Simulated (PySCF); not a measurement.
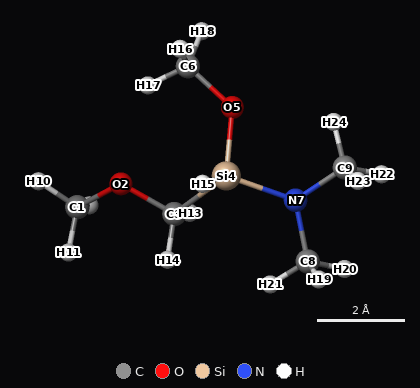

The input geometry (ball-and-stick view, seen at a tilt; atoms are numbered from 1 in the order of the input). Bond lengths as drawn: C–H 1.08 to 1.10 Å, C–N 1.44 Å, C–O 1.40 to 1.42 Å, C–Si 1.91 Å, H–Si 1.48 Å, N–Si 1.72 Å and O–Si 1.62 Å.

**NMR shielding calculation of C5H15NO2Si**

The run: NMR shielding calculation of C5H15NO2Si. Method and program: GIAO PBE0/6-31G* NMR shielding, non-relativistic, gas phase (PySCF 2.14.0).

The geometry comes from this level: GFN2-xTB. Figures and captions count atoms from 1; the log counts them from 0 in places.

## The program's output
```
coarse grid: 19592 points
cycle   1  E = -693.6001088244  dE =  9.927e-01  |g| = 8.180e-01  |ddm| = 4.249e+00
cycle   2  E = -693.4384888948  dE =  1.616e-01  |g| = 1.229e+00  |ddm| = 1.948e+00
cycle   3  E = -693.7359409626  dE = -2.975e-01  |g| = 9.478e-02  |ddm| = 1.248e+00
cycle   4  E = -693.7374687848  dE = -1.528e-03  |g| = 4.295e-02  |ddm| = 1.112e-01
cycle   5  E = -693.7378942793  dE = -4.255e-04  |g| = 1.070e-02  |ddm| = 4.731e-02
cycle   6  E = -693.7379150349  dE = -2.076e-05  |g| = 3.906e-03  |ddm| = 1.135e-02
cycle   7  E = -693.7379181553  dE = -3.120e-06  |g| = 3.961e-04  |ddm| = 3.097e-03
final grid: 181960 points
cycle   8  E = -693.6511390286  dE = -2.470e-05  |g| = 1.314e-02  |ddm| = 2.527e-02
cycle   9  E = -693.6511138653  dE =  2.516e-05  |g| = 1.752e-02  |ddm| = 2.314e-02
cycle  10  E = -693.6511772211  dE = -6.336e-05  |g| = 1.912e-03  |ddm| = 1.348e-02
cycle  11  E = -693.6511780185  dE = -7.974e-07  |g| = 1.301e-04  |ddm| = 1.798e-03
cycle  12  E = -693.6511780220  dE = -3.538e-09  |g| = 4.687e-05  |ddm| = 1.871e-04
cycle  13  E = -693.6511780226  dE = -5.318e-10  |g| = 1.305e-05  |ddm| = 6.777e-05
```

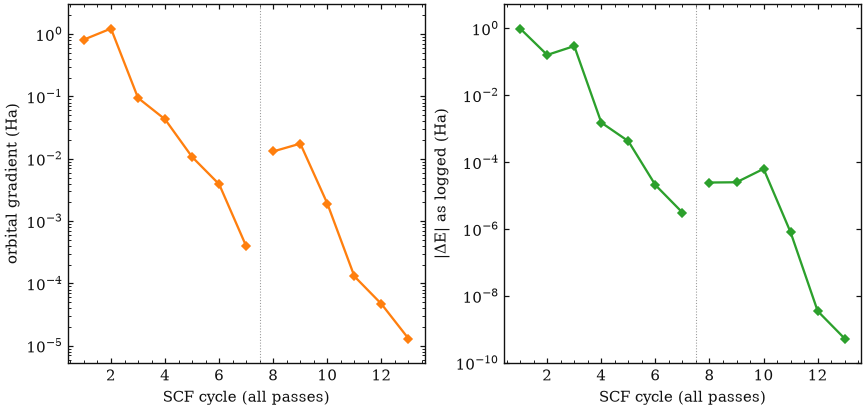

Convergence of the self-consistent field: orbital gradient and size of the energy change against the SCF cycle. The dotted line marks the change from a coarse to the final integration grid. The first 7 cycles use a coarse grid, the final grid takes over at cycle 8, and the field converges after 13 cycles in all.

```
converged SCF energy = -693.6511780226

GIAO shielding tensors (ppm)
atom      isotropic    diamagn.    paramagn.     s11        s22        s33       span
  0 C      134.473     243.417    -108.944    104.763    107.479    191.176     86.412
  1 O      338.792     392.857     -54.065    332.763    338.213    345.400     12.637
  2 C      130.148     251.106    -120.958     98.663    110.699    181.081     82.418
  3 Si     428.928     884.272    -455.344    408.894    419.608    458.281     49.387
  4 O      328.052     393.541     -65.490    292.072    333.146    358.938     66.866
  5 C      146.482     244.162     -97.679    121.124    125.288    193.036     71.911
  6 N      250.001     319.923     -69.922    223.411    253.388    273.205     49.794
  7 C      159.436     246.406     -86.970    138.451    146.461    193.395     54.944
  8 C      159.611     245.144     -85.533    137.355    147.600    193.878     56.523
  9 H       28.549      28.706      -0.157     24.466     26.142     35.040     10.574
 10 H       29.239      28.722       0.518     25.651     27.188     34.880      9.229
 11 H       29.105      28.819       0.286     25.457     27.136     34.721      9.264
 12 H       29.120      33.282      -4.162     25.883     28.634     32.842      6.958
 13 H       29.147      32.945      -3.798     24.906     28.841     33.694      8.788
 14 H       26.791      32.080      -5.289     23.970     24.654     31.748      7.778
 15 H       28.590      29.014      -0.424     24.502     26.120     35.148     10.645
 16 H       27.875      29.966      -2.091     20.997     29.850     32.779     11.782
 17 H       28.678      29.314      -0.635     24.514     26.496     35.024     10.510
 18 H       30.015      29.881       0.134     25.731     27.591     36.724     10.993
 19 H       30.187      30.487      -0.301     26.294     27.647     36.619     10.325
 20 H       30.168      31.420      -1.252     24.319     30.843     35.341     11.022
 21 H       30.366      29.918       0.448     26.197     28.017     36.884     10.687
 22 H       30.207      29.254       0.953     25.840     27.785     36.997     11.157
 23 H       29.142      29.941      -0.798     22.917     30.378     34.132     11.215
```

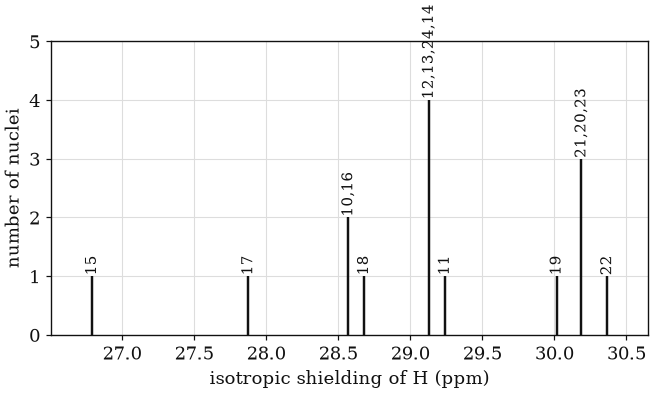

Isotropic shieldings of the hydrogen nuclei in this fixed geometry, labelled by atom number; shielding grows to the right, so chemical shift grows to the left. The least shielded is H15 (26.8 ppm), the most shielded H22 (30.4 ppm).

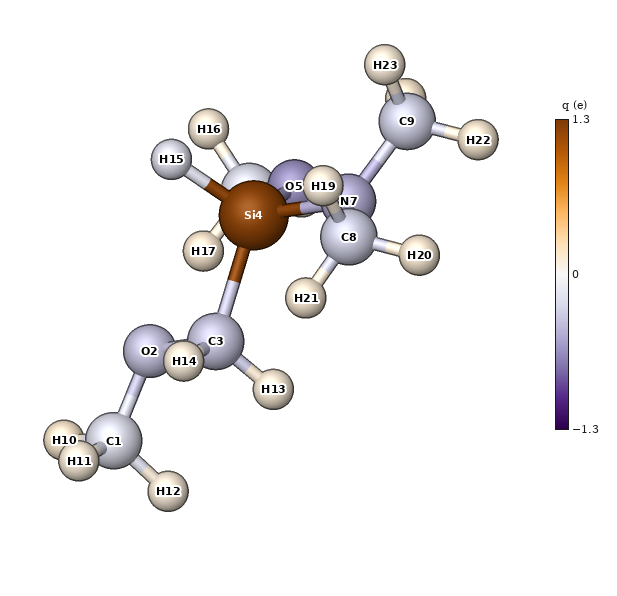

IAO charges, as the colour of each atom (ball-and-stick view, seen at a tilt; atoms are numbered from 1 in the order of the input). By element: C −0.36 to −0.20, O −0.64 to −0.38, Si +1.24, N −0.51 and H −0.19 to +0.16 e.

This output came from the following input.

## The input
```
{"job": {"xc": "PBE0", "basis": "6-31G*", "kind": "nmr", "pop": true}, "charge": 0, "multiplicity": 1}
C      3.227738     0.327511    -1.479535
O      1.945045     0.692661    -1.045667
C      1.132182    -0.420536    -0.710315
Si    -0.551925     0.305400    -0.178604
O     -0.397905     1.360852     1.041339
C      0.377162     2.526088     1.060531
N     -1.503080    -0.929054     0.539107
C     -1.669895    -2.204220    -0.111110
C     -2.634383    -0.595489     1.371319
H      3.758309     1.248221    -1.717292
H      3.177285    -0.306696    -2.374144
H      3.772157    -0.217044    -0.696760
H      1.610995    -0.999201     0.091686
H      1.053275    -1.085733    -1.580471
H     -1.116315     0.980111    -1.365018
H     -0.190965     3.357778     0.637133
H      1.292452     2.394997     0.484353
H      0.622381     2.750880     2.099575
H     -2.543790    -2.210493    -0.774121
H     -1.808914    -2.986644     0.639808
H     -0.788038    -2.435715    -0.699999
H     -2.767974    -1.364897     2.135793
H     -3.559170    -0.526475     0.786492
H     -2.448364     0.357462     1.853455
```

The first line tells a small driver script what to run in PySCF; the rest is the geometry in Å.

Run as:
```bash
OMP_NUM_THREADS=1 python <driver script> task.json out
```

## Summary

| quantity | value |
| --- | --- |
| outcome | converged |
| total energy | −693.651178 hartree |
| HOMO | −6.00 eV |
| LUMO | 1.48 eV |
| dipole moment | 1.41 D |
| isotropic shielding, C | 130.1 to 159.6 ppm |
| isotropic shielding, O | 328.1 to 338.8 ppm |
| isotropic shielding, Si | 428.9 ppm |
| isotropic shielding, N | 250.0 ppm |
| isotropic shielding, H | 26.8 to 30.4 ppm |
| hardware | 1 CPU thread, shared host |
| wall time | 54 s |
| peak memory | 0.89 GiB |

Hardware: one thread of Arm Neoverse N1. The machine was shared with other jobs.
